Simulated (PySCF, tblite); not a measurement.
# C₄H₆O: protonation, NMR shifts, part 3 of 4

tblite 0.8.0 and PySCF 2.14.0. Atoms count from 0. Earlier steps stand in the parts before.

## Step 19: Single point (C₄H₇O+, CC(C)C#[O+]): wB97X-D3(BJ)/def2-TZVP in ethanol

Geometry: PBE0-D3(BJ)/def2-SVP.

What the job is given:

```
{"job": {"kind": "sp", "xc": "wB97X", "basis": "def2-TZVP", "d3": "d3bj", "grid": 2, "solvent": "ethanol"}, "charge": 1, "multiplicity": 1}
C     -1.498323     0.403834    -0.177426
C     -0.181128    -0.339134     0.139071
C      0.187932    -0.094004     1.500859
C      1.002973     0.018356    -0.786909
O      0.477075     0.118372     2.560651
H     -2.314288     0.108032     0.495456
H     -1.775817     0.123886    -1.203178
H     -0.354140    -1.436633     0.124051
H      1.910116    -0.549020    -0.539580
H      1.216005     1.095498    -0.757566
H      0.693273    -0.249624    -1.806641
H     -1.356648     1.492333    -0.137543
```

Standard output:

```text
final grid: 93648 points
cycle   1  E = -231.8445922123  dE = -8.580e-04  |g| = 3.990e-02  |ddm| = 2.127e-01
cycle   2  E = -231.8443997595  dE =  1.925e-04  |g| = 5.500e-02  |ddm| = 6.815e-02
cycle   3  E = -231.8449078500  dE = -5.081e-04  |g| = 3.270e-03  |ddm| = 2.313e-02
cycle   4  E = -231.8449111192  dE = -3.269e-06  |g| = 1.168e-03  |ddm| = 9.153e-03
cycle   5  E = -231.8449117288  dE = -6.096e-07  |g| = 3.143e-04  |ddm| = 4.479e-03
cycle   6  E = -231.8449117627  dE = -3.389e-08  |g| = 7.840e-05  |ddm| = 5.908e-04
cycle   7  E = -231.8449117662  dE = -3.485e-09  |g| = 2.056e-05  |ddm| = 2.120e-04
converged SCF energy = -231.8449117662
```

Run time: 7.7 s. Hardware: 1 thread of Intel Xeon Platinum 8559C, shared host; peak memory 0.78 GiB.

## Step 20: Protonation: wB97X-D3(BJ)/def2-TZVP

This step combines the energies above: geometries from PBE0-D3(BJ)/def2-SVP, zero-point and thermal terms from PBE0-D3(BJ)/def2-SVP.

What the job is given:

```
{"job": {"kind": "pa", "geom": {"xc": "PBE0", "basis": "def2-SVP", "d3": "d3bj", "grid": 1}, "hess": 1, "level": {"xc": "wB97X", "basis": "def2-TZVP", "d3": "d3bj", "solvents": ["ethanol"]}}, "charge": 0, "multiplicity": 1}
C     -2.028991    -0.065638     0.234385
C     -0.808357    -0.280282    -0.263181
C      0.394385     0.324478     0.386810
C      1.722916     0.022576    -0.257299
O      0.299517     1.017189     1.375086
H     -2.136208     0.560055     1.125772
H     -2.926831    -0.493155    -0.217282
H     -0.658037    -0.899506    -1.153380
H      1.894938    -1.065423    -0.282205
H      2.528779     0.514449     0.300436
H      1.725909     0.369422    -1.303112
```

Output (the driver's rows laid out field by field):

```text
protonation site by site, wB97X-D3(BJ)/def2-TZVP // PBE0-D3(BJ)/def2-SVP

row 1
  formula                 C4H7O
  charge                  1
  multiplicity            1
  smiles                  C=CC(C)=[OH+]
  kept                    yes
  pieces                  1
  point_group             C1
  atom                    4
  element                 O
  electronic              875.18
  enthalpy                847.08
  free_energy             815.48
  solution                ethanol 1037.53
  share_gas               0.0319
  share_solution          ethanol 0.008458

row 2
  formula                 C4H7O
  charge                  1
  multiplicity            1
  smiles                  CC(C)C#[O+]
  kept                    no
  pieces                  1
  point_group             Cs
  atom                    0
  element                 C
  bonds                   0 1; 0 5; 0 6; 0 11; 1 2; 1 3; 1 7; 2 4; 3 8; 3 9; 3 10
  electronic              882.53
  enthalpy                855.0
  free_energy             823.94
  solution                ethanol 1049.34
  share_gas               0.9681
  share_solution          ethanol 0.9915
```

It took 7.5 min on 1 thread of Intel Xeon Platinum 8559C, shared host; peak memory 0.78 GiB.

Energy given off on adding a proton (kJ/mol, gas phase, 298 K for the thermal columns):

| site | product | electronic | enthalpy | free energy |
| --- | --- | --- | --- | --- |
| O4 | C=CC(C)=[OH+] | 875.2 | 847.1 | 815.5 |
| C0 | CC(C)C#[O+] (rearranged) | 882.5 | 855.0 | 823.9 |

Free energies in a continuum (kJ/mol, same sign; the bare proton is left unsolvated, so these are no solution acidities or basicities): ethanol: O4 1037.5, C0 1049.3.

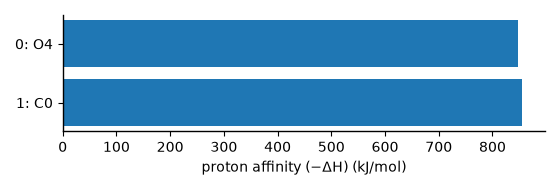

Energy given off on adding a proton, as enthalpies.

## Step 21: NMR shifts: GIAO PBE0/pcSseg-1

Settings changed since step 20:

```diff
@@ -1,2 +1,2 @@
-{"job": {"kind": "pa", "geom": {"xc": "PBE0", "basis": "def2-SVP", "d3": "d3bj", "grid": 1}, "hess": 1, "level": {"xc": "wB97X", "basis": "def2-TZVP", "d3": "d3bj", "solvents": ["ethanol"]}}, "charge": 0, "multiplicity": 1}
+{"job": {"kind": "nmr", "xc": "PBE0", "basis": "pcSseg-1", "pop": false}, "charge": 0, "multiplicity": 1}
 C     -2.028991    -0.065638     0.234385
```

Method: GIAO PBE0/pcSseg-1 NMR shielding, non-relativistic, gas phase.

Standard output:

```text
coarse grid: 9152 points
cycle   1  E = -230.7712301098  dE =  5.725e-01  |g| = 7.795e-01  |ddm| = 2.869e+00
cycle   2  E = -230.3758364618  dE =  3.954e-01  |g| = 1.615e+00  |ddm| = 2.795e+00
cycle   3  E = -230.8899223886  dE = -5.141e-01  |g| = 1.549e-01  |ddm| = 2.229e+00
cycle   4  E = -230.8953590617  dE = -5.437e-03  |g| = 5.173e-02  |ddm| = 1.562e-01
cycle   5  E = -230.8959592842  dE = -6.002e-04  |g| = 1.324e-02  |ddm| = 4.518e-02
cycle   6  E = -230.8959951551  dE = -3.587e-05  |g| = 5.273e-03  |ddm| = 1.185e-02
cycle   7  E = -230.8960015745  dE = -6.419e-06  |g| = 1.449e-03  |ddm| = 4.476e-03
final grid: 88272 points
cycle   8  E = -230.9366093570  dE = -3.107e-06  |g| = 1.197e-02  |ddm| = 1.996e-02
cycle   9  E = -230.9365306148  dE =  7.874e-05  |g| = 2.363e-02  |ddm| = 2.859e-02
cycle  10  E = -230.9366372688  dE = -1.067e-04  |g| = 1.868e-03  |ddm| = 2.071e-02
cycle  11  E = -230.9366380142  dE = -7.454e-07  |g| = 2.745e-04  |ddm| = 1.415e-03
cycle  12  E = -230.9366380287  dE = -1.447e-08  |g| = 1.468e-04  |ddm| = 3.430e-04
cycle  13  E = -230.9366380341  dE = -5.431e-09  |g| = 1.701e-05  |ddm| = 1.236e-04
cycle  14  E = -230.9366380342  dE = -6.679e-11  |g| = 5.843e-06  |ddm| = 2.440e-05
converged SCF energy = -230.9366380342

GIAO shielding tensors (ppm)
atom      isotropic    diamagn.    paramagn.     s11        s22        s33       span
  0 C       45.832     254.136    -208.304    -74.600     36.936    175.159    249.759
  1 C       45.293     259.890    -214.597    -72.037     64.115    143.801    215.838
  2 C      -11.962     247.781    -259.743   -104.031    -34.465    102.609    206.640
  3 C      152.109     252.031     -99.922    133.098    135.799    187.430     54.332
  4 O     -304.407     401.256    -705.663   -878.679   -402.471    367.928   1246.607
  5 H       24.360      30.480      -6.120     21.771     23.475     27.833      6.061
  6 H       25.320      28.827      -3.507     22.873     25.171     27.915      5.042
  7 H       24.870      32.686      -7.815     21.173     24.211     29.227      8.055
  8 H       29.046      29.519      -0.473     26.338     28.294     32.505      6.166
  9 H       29.281      28.870       0.410     26.076     27.941     33.825      7.749
 10 H       29.045      29.512      -0.467     26.341     28.292     32.501      6.160
```

It took 5.5 s on 1 thread of Intel Xeon Platinum 8559C, shared host.

The references, computed at this level on geometries of the same kind, shield at (ppm): 1H TMS 31.27, 13C TMS 184.4, 17O H2O 334.6. Their shielding less the atom's gives the shift. The references are single molecules in the gas phase, so shifts against H2O, NH3, PH3, H3PO4 or CFCl3 are not on the usual liquid scales and can be off by tens of ppm. Atoms listed in one row are averaged.

| atoms | environment | σ (ppm) | δ (ppm) | δ scaled to CDCl3 |
| --- | --- | --- | --- | --- |
| C2 | ketone carbonyl carbon | -12.0 | 196.4 | 190.2 |
| C1 | α carbon of a C=C–C=O unit | 45.3 | 139.1 | 134.6 |
| C0 | β carbon of a C=C–C=O unit | 45.8 | 138.6 | 134.1 |
| C3 | methyl carbon α to a carbonyl | 152.1 | 32.3 | 30.9 |
| H5 | hydrogen on a β carbon of a C=C–C=O unit | 24.36 | 6.91 | 6.76 |
| H7 | hydrogen on an α carbon of a C=C–C=O unit | 24.87 | 6.40 | 6.28 |
| H6 | hydrogen on a β carbon of a C=C–C=O unit | 25.32 | 5.95 | 5.85 |
| H8, H9, H10 | hydrogen on a methyl carbon α to a carbonyl | 29.12 | 2.14 | 2.25 |
| O4 | ketone oxygen | -304.4 | 639.0 | – |

The scaled column applies a straight-line fit of computed shieldings to shifts measured in CDCl3 (root-mean-square error 0.21 ppm for H, 2.0 ppm for C).

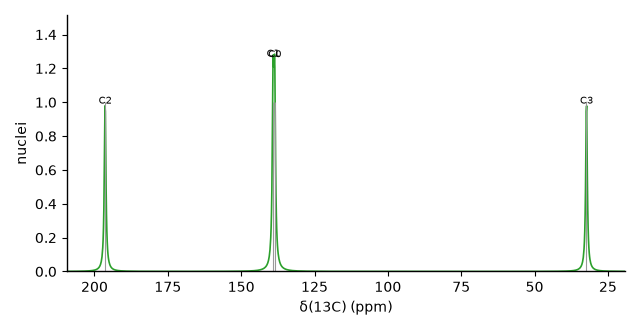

13C lines at the computed shifts, without couplings. Lines are broadened to a width of 0.66 ppm (Lorentzian).

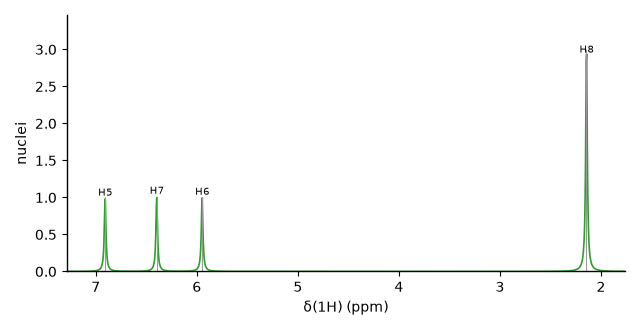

1H lines at the computed shifts, without couplings. Lines are broadened to a width of 0.02 ppm (Lorentzian).

## Step 22: NMR shifts (C₄H₇O+, C=CC(C)=[OH+]): GIAO PBE0/pcSseg-1

What the job is given:

```
{"job": {"kind": "nmr", "xc": "PBE0", "basis": "pcSseg-1", "pop": false}, "charge": 1, "multiplicity": 1}
C     -2.078547    -0.061836     0.216407
C     -0.831192    -0.258354    -0.264079
C      0.326961     0.292053     0.377303
C      1.676330     0.078474    -0.168690
O      0.146246     0.975385     1.447369
H     -2.261261     0.530124     1.118659
H     -2.946124    -0.493052    -0.291078
H     -0.657265    -0.847389    -1.167667
H      1.879008    -1.006391    -0.207287
H      2.464396     0.578932     0.409826
H      1.704078     0.427219    -1.215371
H      0.969713     1.322451     1.832982
```

With the program's defaults for keys left out, this is: GIAO PBE0/pcSseg-1 NMR shielding, non-relativistic, gas phase.

Standard output:

```text
coarse grid: 9776 points
cycle   1  E = -231.1634188150  dE =  8.886e-01  |g| = 5.561e-01  |ddm| = 2.949e+00
cycle   2  E = -231.0858290425  dE =  7.759e-02  |g| = 8.621e-01  |ddm| = 9.562e-01
cycle   3  E = -231.2240834927  dE = -1.383e-01  |g| = 1.001e-01  |ddm| = 5.897e-01
cycle   4  E = -231.2260259438  dE = -1.942e-03  |g| = 3.939e-02  |ddm| = 9.576e-02
cycle   5  E = -231.2263728624  dE = -3.469e-04  |g| = 7.076e-03  |ddm| = 3.279e-02
cycle   6  E = -231.2263817394  dE = -8.877e-06  |g| = 3.607e-03  |ddm| = 6.790e-03
cycle   7  E = -231.2263847593  dE = -3.020e-06  |g| = 9.357e-04  |ddm| = 3.000e-03
final grid: 93648 points
cycle   8  E = -231.2648740303  dE = -1.465e-05  |g| = 9.365e-03  |ddm| = 2.114e-02
cycle   9  E = -231.2648471723  dE =  2.686e-05  |g| = 1.510e-02  |ddm| = 1.637e-02
cycle  10  E = -231.2648921350  dE = -4.496e-05  |g| = 1.393e-03  |ddm| = 1.070e-02
cycle  11  E = -231.2648925434  dE = -4.085e-07  |g| = 9.883e-05  |ddm| = 1.006e-03
cycle  12  E = -231.2648925446  dE = -1.137e-09  |g| = 6.453e-05  |ddm| = 1.265e-04
cycle  13  E = -231.2648925456  dE = -1.013e-09  |g| = 2.038e-05  |ddm| = 6.205e-05
cycle  14  E = -231.2648925457  dE = -1.055e-10  |g| = 4.763e-06  |ddm| = 1.755e-05
converged SCF energy = -231.2648925457

GIAO shielding tensors (ppm)
atom      isotropic    diamagn.    paramagn.     s11        s22        s33       span
  0 C        2.439     252.709    -250.269   -125.973    -42.620    175.912    301.885
  1 C       51.031     258.031    -207.001    -58.873     59.456    152.509    211.382
  2 C      -37.605     255.944    -293.549   -161.819    -64.976    113.981    275.801
  3 C      151.352     252.189    -100.837    130.471    139.597    183.988     53.517
  4 O       43.646     390.941    -347.294   -169.838     57.259    243.518    413.356
  5 H       22.485      28.403      -5.918     17.731     22.431     27.294      9.562
  6 H       22.874      26.653      -3.779     19.249     23.080     26.292      7.044
  7 H       24.060      31.208      -7.147     21.888     22.359     27.935      6.047
  8 H       27.625      27.863      -0.238     24.236     25.964     32.675      8.439
  9 H       28.732      28.154       0.578     24.831     27.549     33.817      8.985
 10 H       27.627      27.950      -0.323     24.188     26.076     32.616      8.428
 11 H       21.808      30.225      -8.417     18.490     21.346     25.588      7.098
```

It took 6.4 s on 1 thread of Intel Xeon Platinum 8559C, shared host; peak memory 0.59 GiB.

The references, computed at this level on geometries of the same kind, shield at (ppm): 1H TMS 31.27, 13C TMS 184.4, 17O H2O 334.6. Their shielding less the atom's gives the shift. The references are single molecules in the gas phase, so shifts against H2O, NH3, PH3, H3PO4 or CFCl3 are not on the usual liquid scales and can be off by tens of ppm. Atoms listed in one row are averaged.

```csv
atoms,environment,σ (ppm),δ (ppm)
C2,ketone carbonyl carbon,-37.6,222.0
C0,β carbon of a C=C–C=O unit,2.4,182.0
C1,α carbon of a C=C–C=O unit,51.0,133.4
C3,methyl carbon α to a carbonyl,151.4,33.1
H11,hydrogen on an oxygen bonded to C,21.81,9.46
H5,hydrogen on a β carbon of a C=C–C=O unit,22.49,8.78
H6,hydrogen on a β carbon of a C=C–C=O unit,22.87,8.39
H7,hydrogen on an α carbon of a C=C–C=O unit,24.06,7.21
"H8, H9, H10",hydrogen on a methyl carbon α to a carbonyl,27.99,3.27
O4,"oxygen bonded to C, H",43.6,290.9
```

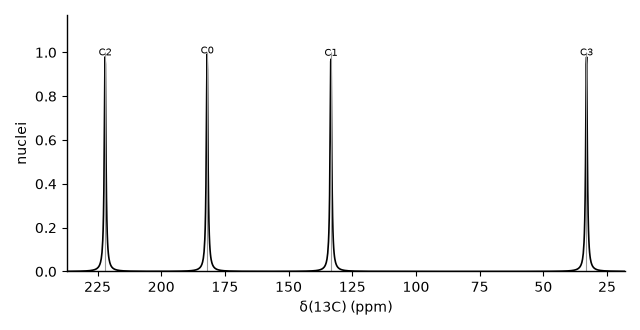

13C lines at the computed shifts, without couplings. Lines are broadened to a width of 0.76 ppm (Lorentzian).

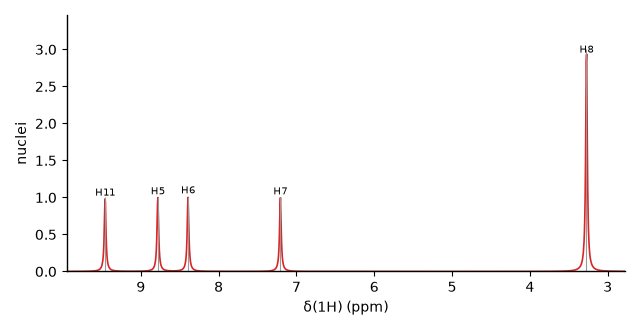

1H lines at the computed shifts, without couplings. Lines are broadened to a width of 0.02 ppm (Lorentzian).

## Step 23: Spectra of the species

What the job is given:

```
{"job": {"kind": "pa", "geom": {"xc": "PBE0", "basis": "def2-SVP", "d3": "d3bj", "grid": 1}, "hess": 1, "level": {"xc": "wB97X", "basis": "def2-TZVP", "d3": "d3bj", "solvents": ["ethanol"]}, "spectra": true}, "charge": 0, "multiplicity": 1}
C     -2.028991    -0.065638     0.234385
C     -0.808357    -0.280282    -0.263181
C      0.394385     0.324478     0.386810
C      1.722916     0.022576    -0.257299
O      0.299517     1.017189     1.375086
H     -2.136208     0.560055     1.125772
H     -2.926831    -0.493155    -0.217282
H     -0.658037    -0.899506    -1.153380
H      1.894938    -1.065423    -0.282205
H      2.528779     0.514449     0.300436
H      1.725909     0.369422    -1.303112
```

Standard output:

```text
nmr C=CC(C)=O +0: GIAO PBE0/pcSseg-1 NMR shielding, non-relativistic, gas phase
nmr C=CC(C)=[OH+] +1: GIAO PBE0/pcSseg-1 NMR shielding, non-relativistic, gas phase
```

It took 12 s on 1 thread of Intel Xeon Platinum 8559C, shared host; peak memory 0.59 GiB.

This step only lists the spectra that were run on the species above.

## Step 24: Single point (C₄H₆O): wB97M-D3(BJ)/6-311++G(2d,2p)

Geometry: PBE0-D3(BJ)/def2-SVP.

Settings changed since step 23:

```diff
@@ -1,2 +1,2 @@
-{"job": {"kind": "pa", "geom": {"xc": "PBE0", "basis": "def2-SVP", "d3": "d3bj", "grid": 1}, "hess": 1, "level": {"xc": "wB97X", "basis": "def2-TZVP", "d3": "d3bj", "solvents": ["ethanol"]}, "spectra": true}, "charge": 0, "multiplicity": 1}
+{"job": {"kind": "sp", "xc": "wB97M", "basis": "6-311++G(2d,2p)", "d3": "d3bj", "grid": 3}, "charge": 0, "multiplicity": 1}
 C     -2.028991    -0.065638     0.234385
```

Standard output:

```text
coarse grid: 40736 points
cycle   1  E = -231.2264451434  dE =  7.610e-01  |g| = 8.182e-01  |ddm| = 2.906e+00
cycle   2  E = -231.0882967796  dE =  1.381e-01  |g| = 1.259e+00  |ddm| = 2.261e+00
cycle   3  E = -231.3680986870  dE = -2.798e-01  |g| = 5.433e-02  |ddm| = 1.567e+00
cycle   4  E = -231.3688668410  dE = -7.682e-04  |g| = 3.212e-02  |ddm| = 1.128e-01
cycle   5  E = -231.3691444888  dE = -2.776e-04  |g| = 9.655e-03  |ddm| = 4.981e-02
cycle   6  E = -231.3691773555  dE = -3.287e-05  |g| = 3.699e-03  |ddm| = 2.028e-02
cycle   7  E = -231.3691837515  dE = -6.396e-06  |g| = 1.508e-03  |ddm| = 9.521e-03
final grid: 129408 points
cycle   8  E = -231.3691659114  dE = -6.097e-07  |g| = 1.206e-03  |ddm| = 5.924e-03
cycle   9  E = -231.3691659593  dE = -4.794e-08  |g| = 1.465e-03  |ddm| = 2.229e-03
cycle  10  E = -231.3691663554  dE = -3.961e-07  |g| = 1.678e-04  |ddm| = 1.293e-03
cycle  11  E = -231.3691663690  dE = -1.358e-08  |g| = 1.367e-04  |ddm| = 3.835e-04
cycle  12  E = -231.3691663769  dE = -7.853e-09  |g| = 2.572e-05  |ddm| = 4.809e-04
converged SCF energy = -231.3691663769
```

Wall time 15 s (1 thread of Intel Xeon Platinum 8559C, shared host); peak memory 0.71 GiB.

## Step 25: Single point (C₄H₇O+, C=CC(C)=[OH+]): wB97M-D3(BJ)/6-311++G(2d,2p)

Geometry: PBE0-D3(BJ)/def2-SVP.

What the job is given:

```
{"job": {"kind": "sp", "xc": "wB97M", "basis": "6-311++G(2d,2p)", "d3": "d3bj", "grid": 3}, "charge": 1, "multiplicity": 1}
C     -2.078547    -0.061836     0.216407
C     -0.831192    -0.258354    -0.264079
C      0.326961     0.292053     0.377303
C      1.676330     0.078474    -0.168690
O      0.146246     0.975385     1.447369
H     -2.261261     0.530124     1.118659
H     -2.946124    -0.493052    -0.291078
H     -0.657265    -0.847389    -1.167667
H      1.879008    -1.006391    -0.207287
H      2.464396     0.578932     0.409826
H      1.704078     0.427219    -1.215371
H      0.969713     1.322451     1.832982
```

Standard output:

```text
coarse grid: 43208 points
cycle   1  E = -231.6149209187  dE =  1.125e+00  |g| = 5.964e-01  |ddm| = 3.014e+00
cycle   2  E = -231.6234016440  dE = -8.481e-03  |g| = 6.500e-01  |ddm| = 1.230e+00
cycle   3  E = -231.6974066260  dE = -7.400e-02  |g| = 7.056e-02  |ddm| = 4.091e-01
cycle   4  E = -231.6983210758  dE = -9.144e-04  |g| = 3.014e-02  |ddm| = 1.265e-01
cycle   5  E = -231.6985105944  dE = -1.895e-04  |g| = 5.715e-03  |ddm| = 4.335e-02
cycle   6  E = -231.6985207667  dE = -1.017e-05  |g| = 1.771e-03  |ddm| = 1.077e-02
cycle   7  E = -231.6985219305  dE = -1.164e-06  |g| = 9.144e-04  |ddm| = 3.280e-03
final grid: 139216 points
cycle   8  E = -231.6985042372  dE = -1.380e-07  |g| = 7.465e-04  |ddm| = 4.355e-03
cycle   9  E = -231.6985042504  dE = -1.312e-08  |g| = 8.079e-04  |ddm| = 1.235e-03
cycle  10  E = -231.6985044012  dE = -1.508e-07  |g| = 6.062e-05  |ddm| = 5.805e-04
cycle  11  E = -231.6985044032  dE = -1.995e-09  |g| = 4.006e-05  |ddm| = 1.390e-04
converged SCF energy = -231.6985044032
```

It took 15 s on 1 thread of Intel Xeon Platinum 8559C, shared host; peak memory 0.8 GiB.

## Step 26: Single point (C4H7O+, CC(C)C#[O+]): wB97M-D3(BJ)/6-311++G(2d,2p)

Geometry: PBE0-D3(BJ)/def2-SVP.

What the job is given:

```
{"job": {"kind": "sp", "xc": "wB97M", "basis": "6-311++G(2d,2p)", "d3": "d3bj", "grid": 3}, "charge": 1, "multiplicity": 1}
C     -1.498323     0.403834    -0.177426
C     -0.181128    -0.339134     0.139071
C      0.187932    -0.094004     1.500859
C      1.002973     0.018356    -0.786909
O      0.477075     0.118372     2.560651
H     -2.314288     0.108032     0.495456
H     -1.775817     0.123886    -1.203178
H     -0.354140    -1.436633     0.124051
H      1.910116    -0.549020    -0.539580
H      1.216005     1.095498    -0.757566
H      0.693273    -0.249624    -1.806641
H     -1.356648     1.492333    -0.137543
```

Standard output:

```text
coarse grid: 43208 points
cycle   1  E = -231.5463327945  dE =  1.138e+00  |g| = 7.914e-01  |ddm| = 3.079e+00
cycle   2  E = -231.3985357880  dE =  1.478e-01  |g| = 1.309e+00  |ddm| = 1.534e+00
cycle   3  E = -231.6965342846  dE = -2.980e-01  |g| = 9.902e-02  |ddm| = 7.087e-01
cycle   4  E = -231.6983541965  dE = -1.820e-03  |g| = 2.965e-02  |ddm| = 1.767e-01
cycle   5  E = -231.6985329886  dE = -1.788e-04  |g| = 5.808e-03  |ddm| = 5.226e-02
cycle   6  E = -231.6985413338  dE = -8.345e-06  |g| = 1.906e-03  |ddm| = 8.625e-03
final grid: 139216 points
cycle   7  E = -231.6985230764  dE = -6.486e-07  |g| = 1.482e-03  |ddm| = 5.609e-03
cycle   8  E = -231.6985230610  dE =  1.539e-08  |g| = 1.679e-03  |ddm| = 2.093e-03
cycle   9  E = -231.6985235591  dE = -4.980e-07  |g| = 3.179e-04  |ddm| = 1.077e-03
cycle  10  E = -231.6985235786  dE = -1.959e-08  |g| = 5.965e-05  |ddm| = 2.741e-04
cycle  11  E = -231.6985235802  dE = -1.540e-09  |g| = 1.123e-05  |ddm| = 1.657e-04
converged SCF energy = -231.6985235802
```

Run time: 18 s. Hardware: 1 thread of Intel Xeon Platinum 8559C, shared host; peak memory 0.79 GiB.

## Step 27: Protonation: wB97M-D3(BJ)/6-311++G(2d,2p)

This step combines the energies above: geometries from PBE0-D3(BJ)/def2-SVP, zero-point and thermal terms from PBE0-D3(BJ)/def2-SVP.

What the job is given:

```
{"job": {"kind": "pa", "geom": {"xc": "PBE0", "basis": "def2-SVP", "d3": "d3bj", "grid": 1}, "hess": 1, "level": {"xc": "wB97M", "basis": "6-311++G(2d,2p)", "d3": "d3bj", "grid": 3}}, "charge": 0, "multiplicity": 1}
C     -2.028991    -0.065638     0.234385
C     -0.808357    -0.280282    -0.263181
C      0.394385     0.324478     0.386810
C      1.722916     0.022576    -0.257299
O      0.299517     1.017189     1.375086
H     -2.136208     0.560055     1.125772
H     -2.926831    -0.493155    -0.217282
H     -0.658037    -0.899506    -1.153380
H      1.894938    -1.065423    -0.282205
H      2.528779     0.514449     0.300436
H      1.725909     0.369422    -1.303112
```

Output (the driver's rows laid out field by field):

```text
protonation site by site, wB97M-D3(BJ)/6-311++G(2d,2p) // PBE0-D3(BJ)/def2-SVP

row 1
  formula                 C4H7O
  charge                  1
  multiplicity            1
  smiles                  C=CC(C)=[OH+]
  kept                    yes
  pieces                  1
  point_group             C1
  atom                    4
  element                 O
  electronic              864.68
  enthalpy                836.58
  free_energy             804.98
  share_gas               0.3851

row 2
  formula                 C4H7O
  charge                  1
  multiplicity            1
  smiles                  CC(C)C#[O+]
  kept                    no
  pieces                  1
  point_group             Cs
  atom                    0
  element                 C
  bonds                   0 1; 0 5; 0 6; 0 11; 1 2; 1 3; 1 7; 2 4; 3 8; 3 9; 3 10
  electronic              864.73
  enthalpy                837.19
  free_energy             806.14
  share_gas               0.6149
```

Run time: 47 s. Hardware: 1 thread of Intel Xeon Platinum 8559C, shared host; peak memory 0.79 GiB.

Energy given off on adding a proton (kJ/mol, gas phase, 298 K for the thermal columns):

```
site                   product  electronic  enthalpy  free energy
  O4             C=CC(C)=[OH+]       864.7     836.6        805.0
  C0  CC(C)C#[O+] (rearranged)       864.7     837.2        806.1
```

(Part 3 of 4 ends here.)
